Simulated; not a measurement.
# The band structure of 1T-CaF₂ monolayer

1T-CaF₂ monolayer, a = 3.592 Å in the plane. The bands below were taken from a PBE calculation by the program (a plane-wave cutoff of 420 eV and 18 × 18 × 1 k-points). Zero is the top of the valence band.

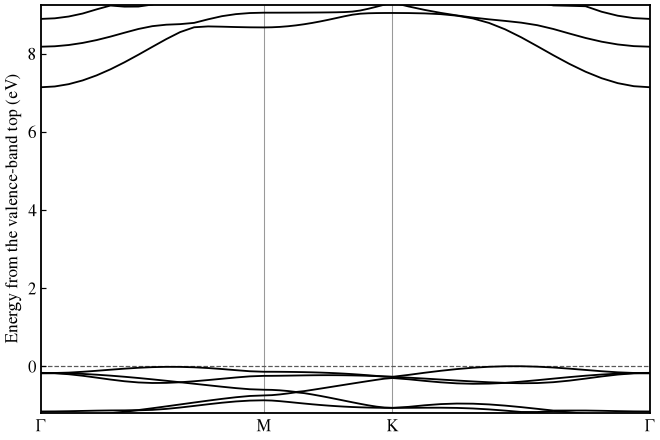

On the lines shown, the highest filled state is between K and Γ (about 50 % of the way from K), the lowest empty one at Γ. The gap between them is 7.14 eV and indirect; the smallest vertical gap is 7.31 eV, at Γ. Gaps from PBE tend to fall short of measured ones, often by a third or more.

| point | highest filled (eV) | lowest empty (eV) | difference (eV) |
| --- | --- | --- | --- |
| Γ | −0.17 | 7.14 | 7.31 |
| M | −0.14 | 8.67 | 8.81 |
| K | −0.27 | 9.04 | 9.31 |

Run time: 3 s on 2 threads of AMD EPYC 9R45 (Zen 5), shared host (SCF, bands and DOS, PBE-D3(BJ), CaF2, 3 atoms, k-mesh 18×18×1, cutoff 420 eV).
